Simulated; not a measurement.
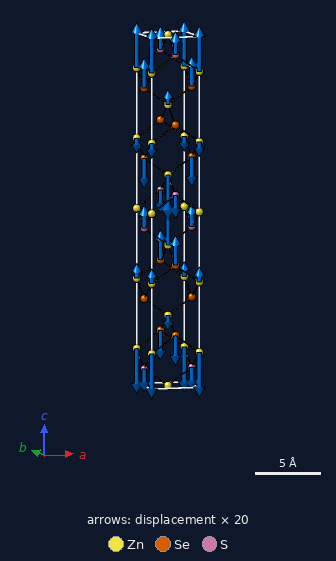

A relaxation of crystalline Zn₅Se₃S₂ (a generated structure, set up in I-4m2) (coarse preliminary run). The starting structure is drawn; blue arrows show the displacements (the part carried along by the change of the cell is left out), magnified 20 times.

Style: ball-and-stick. Shown: the conventional cell (2 times the calculation's cell), slightly off an axis. Lengths and directions refer to the drawn axes.

Level of theory: DFT PBE, scalar-relativistic, plane waves, PAW. Set-up: plane-wave cutoff 420 eV; k-point mesh 6 × 6 × 6; occupations gaussian; smearing width 0.1 eV; no spin polarisation; cell and atoms relaxed; force threshold 0.04 eV/Å; at most 70 steps.

Q: Which element moves most?

A: Zinc: up to 0.18 Å, against 0.12 Å for selenium.

Q: What happened in the run?

A: The largest moves relative to the cell, 0.18 Å, are those of Zn atoms. By element the largest moves are Zn 0.18 Å, Se 0.12 Å, S 0.09 Å. Cell: a = b 3.872 → 3.967 Å (+2.5 %), c 27.381 → 28.031 Å (+2.4 %). Volume +7.5 %. Some distances before and after: Se–Zn 2.371 → 2.463 Å, S–Zn 2.371 → 2.376 Å. Bond angles that change, for instance: S–Zn–S 109.5° → 113.2°, Zn–S–Zn 109.5° → 112.9°, Se–Zn–Se 109.5° → 107.3°. The space group stays I-4m2 (No. 119). The energy falls by 43.9 meV per atom in 2 accepted moves (3 points after the start). The largest force component goes from 0.83 to 0.031 eV/Å. Pressure: 5.89 GPa at the start and 0.25 GPa at the end. At 1 point the geometry stayed and the basis and grid were re-selected for the new cell (energy shift of 0.6 meV per atom at most each time).

Time and hardware: the PBE cell relaxation behind this (10 atoms in its input) took 86 s (wall time) on 4 threads of Intel Xeon at 2.5 GHz (Skylake/Cascade Lake), with a peak memory of 0.87 GiB. The command was `dft run input.yaml --threads 4 --pin off --max-ram 8192MiB --backend cpu --events-out ev --progress --plain --runs-dir out`. The host was shared, so the time is rough. The program was a development build.
